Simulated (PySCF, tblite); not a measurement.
# C₆H₃F₃O: a rotation path, then NMR shifts on frames, part 2 of 2

tblite 0.8.0 and PySCF 2.14.0. Atoms count from 0. Earlier steps stand in the parts before.

## Step 5: NMR shieldings: image 4, PBE0/pcSseg-1

Job settings and geometry (Å):

```
{"job": {"kind": "nmr", "xc": "PBE0", "basis": "pcSseg-1", "pop": false}, "charge": 0, "multiplicity": 1}
O     -1.267800     1.995500    -0.784800
C     -1.137800     0.913400    -0.312100
C     -2.058800    -0.079500     0.425900
C     -0.844800    -0.973700     0.417800
C     -0.033500    -0.096200    -0.196400
C      1.357200    -0.150300    -0.652700
F      1.548900    -0.654700    -1.890600
C      2.420200     0.249900     0.038200
F      2.345200     0.755600     1.262200
F      3.675600     0.186400    -0.372300
H     -2.388800     0.255300     1.407500
H     -2.918800    -0.427100    -0.144000
H     -0.701200    -1.974000     0.783700
```

Method: GIAO PBE0/pcSseg-1 NMR shielding, non-relativistic, gas phase.

The log of the run:

```text
coarse grid: 12720 points
cycle   1  E = -604.1255310722  dE =  1.991e+00  |g| = 1.016e+00  |ddm| = 3.646e+00
cycle   2  E = -603.6018714871  dE =  5.237e-01  |g| = 1.959e+00  |ddm| = 3.140e+00
cycle   3  E = -604.3024816215  dE = -7.006e-01  |g| = 2.579e-01  |ddm| = 2.460e+00
cycle   4  E = -604.3136678870  dE = -1.119e-02  |g| = 1.171e-01  |ddm| = 2.985e-01
cycle   5  E = -604.3161002426  dE = -2.432e-03  |g| = 2.567e-02  |ddm| = 1.055e-01
cycle   6  E = -604.3162222452  dE = -1.220e-04  |g| = 7.953e-03  |ddm| = 2.957e-02
cycle   7  E = -604.3162332410  dE = -1.100e-05  |g| = 2.262e-03  |ddm| = 8.045e-03
cycle   8  E = -604.3162340113  dE = -7.703e-07  |g| = 7.477e-04  |ddm| = 2.193e-03
final grid: 129384 points
cycle   9  E = -604.4044815364  dE = -2.125e-05  |g| = 1.287e-02  |ddm| = 3.577e-02
cycle  10  E = -604.4043825146  dE =  9.902e-05  |g| = 2.627e-02  |ddm| = 3.321e-02
cycle  11  E = -604.4045134094  dE = -1.309e-04  |g| = 1.863e-03  |ddm| = 2.373e-02
cycle  12  E = -604.4045140598  dE = -6.504e-07  |g| = 3.732e-04  |ddm| = 1.678e-03
cycle  13  E = -604.4045140763  dE = -1.652e-08  |g| = 1.358e-04  |ddm| = 3.950e-04
cycle  14  E = -604.4045140793  dE = -2.976e-09  |g| = 3.180e-05  |ddm| = 1.195e-04
cycle  15  E = -604.4045140795  dE = -2.042e-10  |g| = 1.086e-05  |ddm| = 3.729e-05
converged SCF energy = -604.4045140795

GIAO shielding tensors (ppm)
atom      isotropic    diamagn.    paramagn.     s11        s22        s33       span
  0 O     -269.100     398.197    -667.297   -793.371   -329.695    315.766   1109.137
  1 C       -1.979     246.647    -248.627    -88.520      1.443     81.139    169.659
  2 C      134.636     258.098    -123.462    106.467    144.048    153.392     46.926
  3 C        7.716     252.228    -244.512   -126.552    -11.824    161.524    288.076
  4 C       37.899     260.023    -222.124    -55.763     59.914    109.544    165.307
  5 C       59.759     245.049    -185.290     11.937     70.359     96.982     85.045
  6 F      350.696     470.302    -119.605    299.863    369.182    383.044     83.180
  7 C       17.888     250.768    -232.881    -46.659     42.068     58.254    104.913
  8 F      287.622     475.410    -187.788    262.635    292.504    307.729     45.094
  9 F      269.275     469.014    -199.739    240.553    282.488    284.785     44.232
 10 H       28.254      29.173      -0.919     25.972     26.633     32.157      6.185
 11 H       28.321      28.717      -0.396     25.754     26.819     32.392      6.638
 12 H       22.867      31.866      -9.000     16.836     25.141     26.623      9.787
```

It took 65 s on 1 thread, shared host.

In short: δ C1 188.9, C3 179.2, C7 169.0, C4 149.0, H12 8.85, H10 3.46 ppm.

## Step 6: Shielding tensors: image 6, PBE0/pcSseg-1

Job settings and geometry (Å):

```
{"job": {"kind": "nmr", "xc": "PBE0", "basis": "pcSseg-1", "pop": false}, "charge": 0, "multiplicity": 1}
O     -1.541200     1.727600    -1.252800
C     -1.266700     0.805800    -0.555200
C     -2.044300    -0.083300     0.436900
C     -0.718000    -0.775400     0.621700
C     -0.037100     0.011100    -0.234700
C      1.338700     0.067800    -0.694900
F      1.521000     0.230200    -2.017900
C      2.419700    -0.016900     0.083000
F      2.361200    -0.126900     1.403900
F      3.673800     0.020100    -0.332700
H     -2.430800     0.438600     1.310700
H     -2.841800    -0.676900    -0.007400
H     -0.439000    -1.621400     1.221800
```

Method: GIAO PBE0/pcSseg-1 NMR shielding, non-relativistic, gas phase.

The log of the run:

```text
coarse grid: 12720 points
cycle   1  E = -604.1246741442  dE =  2.006e+00  |g| = 1.023e+00  |ddm| = 3.687e+00
cycle   2  E = -603.5915107931  dE =  5.332e-01  |g| = 1.978e+00  |ddm| = 3.191e+00
cycle   3  E = -604.3065673098  dE = -7.151e-01  |g| = 2.501e-01  |ddm| = 2.505e+00
cycle   4  E = -604.3166258040  dE = -1.006e-02  |g| = 1.238e-01  |ddm| = 3.057e-01
cycle   5  E = -604.3194597484  dE = -2.834e-03  |g| = 2.857e-02  |ddm| = 1.165e-01
cycle   6  E = -604.3196197237  dE = -1.600e-04  |g| = 8.703e-03  |ddm| = 3.076e-02
cycle   7  E = -604.3196335328  dE = -1.381e-05  |g| = 2.554e-03  |ddm| = 8.551e-03
cycle   8  E = -604.3196346281  dE = -1.095e-06  |g| = 9.155e-04  |ddm| = 2.575e-03
final grid: 129384 points
cycle   9  E = -604.4082705133  dE = -2.479e-05  |g| = 1.272e-02  |ddm| = 3.860e-02
cycle  10  E = -604.4081726026  dE =  9.791e-05  |g| = 2.598e-02  |ddm| = 3.353e-02
cycle  11  E = -604.4083017789  dE = -1.292e-04  |g| = 1.911e-03  |ddm| = 2.401e-02
cycle  12  E = -604.4083024622  dE = -6.833e-07  |g| = 3.859e-04  |ddm| = 1.710e-03
cycle  13  E = -604.4083024801  dE = -1.790e-08  |g| = 1.400e-04  |ddm| = 4.264e-04
cycle  14  E = -604.4083024833  dE = -3.240e-09  |g| = 3.396e-05  |ddm| = 1.238e-04
cycle  15  E = -604.4083024836  dE = -2.401e-10  |g| = 1.077e-05  |ddm| = 4.093e-05
converged SCF energy = -604.4083024836

GIAO shielding tensors (ppm)
atom      isotropic    diamagn.    paramagn.     s11        s22        s33       span
  0 O     -271.791     397.697    -669.488   -799.687   -331.754    316.067   1115.754
  1 C        0.119     246.599    -246.480    -87.234      4.744     82.846    170.079
  2 C      134.281     258.173    -123.892    105.967    143.897    152.980     47.013
  3 C       18.515     251.192    -232.677   -107.035     -2.219    164.801    271.836
  4 C       38.991     260.990    -221.999    -51.357     58.703    109.628    160.985
  5 C       57.087     244.643    -187.556     15.217     62.247     93.797     78.580
  6 F      363.544     469.992    -106.448    309.891    373.361    407.380     97.489
  7 C       16.962     251.225    -234.264    -43.729     36.878     57.736    101.465
  8 F      286.440     475.856    -189.415    254.038    287.939    317.344     63.306
  9 F      266.992     468.696    -201.704    241.775    272.054    287.145     45.370
 10 H       28.279      29.226      -0.947     25.839     26.809     32.188      6.349
 11 H       28.295      28.907      -0.611     25.829     26.693     32.364      6.535
 12 H       23.328      32.192      -8.864     17.766     24.740     27.478      9.711
```

Run time: 61 s. Hardware: 1 thread, shared host.

This run: δ C1 186.8, C7 170.0, C3 168.4, C4 147.9, H12 8.39, H10 3.44 ppm.

## Step 7: NMR shieldings: image 8, PBE0/pcSseg-1

Job settings and geometry (Å):

```
{"job": {"kind": "nmr", "xc": "PBE0", "basis": "pcSseg-1", "pop": false}, "charge": 0, "multiplicity": 1}
O     -1.679600     1.320300    -1.634000
C     -1.324500     0.643800    -0.723300
C     -2.037300    -0.098000     0.427800
C     -0.644400    -0.515000     0.822000
C     -0.024100     0.137100    -0.187600
C      1.343300     0.300200    -0.612500
F      1.555400     1.055800    -1.700800
C      2.402600    -0.245500    -0.002500
F      2.295300    -1.006200     1.079500
F      3.665000    -0.115800    -0.366400
H     -2.560600     0.545700     1.133500
H     -2.704200    -0.899500     0.113100
H     -0.291400    -1.122500     1.633500
```

With the program's defaults for keys left out, this is: GIAO PBE0/pcSseg-1 NMR shielding, non-relativistic, gas phase.

The log of the run:

```text
coarse grid: 12720 points
cycle   1  E = -604.1222817831  dE =  2.022e+00  |g| = 1.028e+00  |ddm| = 3.766e+00
cycle   2  E = -603.6021695702  dE =  5.201e-01  |g| = 1.970e+00  |ddm| = 3.224e+00
cycle   3  E = -604.3096048885  dE = -7.074e-01  |g| = 2.378e-01  |ddm| = 2.491e+00
cycle   4  E = -604.3183710149  dE = -8.766e-03  |g| = 1.246e-01  |ddm| = 2.855e-01
cycle   5  E = -604.3213124013  dE = -2.941e-03  |g| = 3.276e-02  |ddm| = 1.241e-01
cycle   6  E = -604.3215359886  dE = -2.236e-04  |g| = 8.867e-03  |ddm| = 3.405e-02
cycle   7  E = -604.3215505816  dE = -1.459e-05  |g| = 2.880e-03  |ddm| = 9.062e-03
cycle   8  E = -604.3215521682  dE = -1.587e-06  |g| = 8.467e-04  |ddm| = 2.923e-03
final grid: 129384 points
cycle   9  E = -604.4108471313  dE = -2.823e-05  |g| = 1.300e-02  |ddm| = 3.638e-02
cycle  10  E = -604.4107466561  dE =  1.005e-04  |g| = 2.638e-02  |ddm| = 3.381e-02
cycle  11  E = -604.4108791396  dE = -1.325e-04  |g| = 2.204e-03  |ddm| = 2.454e-02
cycle  12  E = -604.4108800201  dE = -8.805e-07  |g| = 3.645e-04  |ddm| = 1.975e-03
cycle  13  E = -604.4108800358  dE = -1.565e-08  |g| = 1.525e-04  |ddm| = 4.134e-04
cycle  14  E = -604.4108800401  dE = -4.350e-09  |g| = 4.487e-05  |ddm| = 1.474e-04
cycle  15  E = -604.4108800406  dE = -4.577e-10  |g| = 1.556e-05  |ddm| = 6.019e-05
converged SCF energy = -604.4108800406

GIAO shielding tensors (ppm)
atom      isotropic    diamagn.    paramagn.     s11        s22        s33       span
  0 O     -272.198     397.443    -669.640   -802.880   -332.644    318.930   1121.810
  1 C        2.319     245.972    -243.653    -85.965      8.441     84.482    170.447
  2 C      133.398     258.488    -125.090    104.424    142.852    152.918     48.494
  3 C       26.914     250.780    -223.866    -88.068      1.661    167.148    255.216
  4 C       40.259     262.159    -221.900    -48.824     59.817    109.782    158.605
  5 C       55.676     244.256    -188.580     17.154     58.935     90.938     73.784
  6 F      375.425     470.248     -94.824    320.884    376.614    428.776    107.892
  7 C       16.365     251.968    -235.603    -40.006     31.833     57.268     97.274
  8 F      279.473     476.661    -197.187    260.848    279.147    298.425     37.577
  9 F      264.318     468.231    -203.913    243.302    271.838    277.815     34.514
 10 H       28.269      29.263      -0.994     25.769     26.783     32.255      6.486
 11 H       28.271      29.265      -0.994     25.767     26.789     32.256      6.490
 12 H       23.644      32.380      -8.736     18.544     24.222     28.167      9.623
```

Wall time 61 s (1 thread, shared host).

Key values: δ C1 184.6, C7 170.6, C3 160.0, C4 146.7, H12 8.07, H10 3.45 ppm.

## Step 8: Side by side: NMR shifts

Shifts (ppm) of some atoms, chosen among heavy atoms and hydrogens apart, with basis size and wall time:

| frame | C3 | H12 | H10 | O0 | F9 | F8 | F6 | functions | time |
| --- | --- | --- | --- | --- | --- | --- | --- | --- | --- |
| image 0 | 159.5 | 8.35 | 3.40 | 607.6 | -93.1 | -103.5 | -203.8 | 185 | 66 s |
| image 2 | 169.3 | 8.64 | 3.50 | 600.4 | -95.5 | -110.9 | -190.9 | 185 | 64 s |
| image 4 | 179.2 | 8.85 | 3.46 | 605.2 | -98.3 | -116.7 | -179.8 | 185 | 65 s |
| image 6 | 168.4 | 8.39 | 3.44 | 607.9 | -96.0 | -115.5 | -192.6 | 185 | 61 s |
| image 8 | 160.0 | 8.07 | 3.45 | 608.3 | -93.4 | -108.5 | -204.5 | 185 | 61 s |

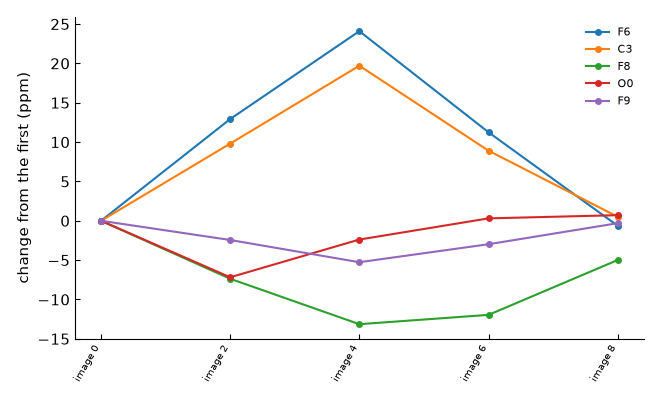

How five of the tabulated atoms move from run to run.

## Step 9: Results

The summary covers parts 1 to 2.

| quantity | value |
| --- | --- |
| barrier | 0.199 eV (4.6 kcal/mol) at image 4 |
| end to end (GFN2-xTB) | 0.024 eV |
| 13C shifts against TMS (PBE0/pcSseg-1, image 0) | 184.1, 169.9, 159.5, 147.4, 131.1, 52.3 ppm |
| 1H shifts against TMS (PBE0/pcSseg-1, image 0) | 8.35, 3.40, 3.40 ppm |
| 17O shifts against H2O (PBE0/pcSseg-1, image 0) | 607.6 ppm |
| 19F shifts against CFCl3 (PBE0/pcSseg-1, image 0) | -93.1, -103.5, -203.8 ppm |
| range of the shift of F6 | -204.5 to -179.8 ppm |

In words: Along the band the dihedral turns by 180°, and the top (dihedral -88°) lies 4.6 kcal/mol above the start (GFN2-xTB, rough), so at room temperature this motion is fast. Ends this close can change order at a higher level. The top was not checked by a frequency run. Shifts at one fixed geometry are not the observed spectrum, which averages over the motion. In the first frame run (image 0): Shielding is most anisotropic at O0 (span 1123 ppm, paramagnetic term -671 ppm). In ppm, F6 moves most: its shift spreads over 24.7 ppm, from -204.5 (image 8) to -179.8 (image 4).
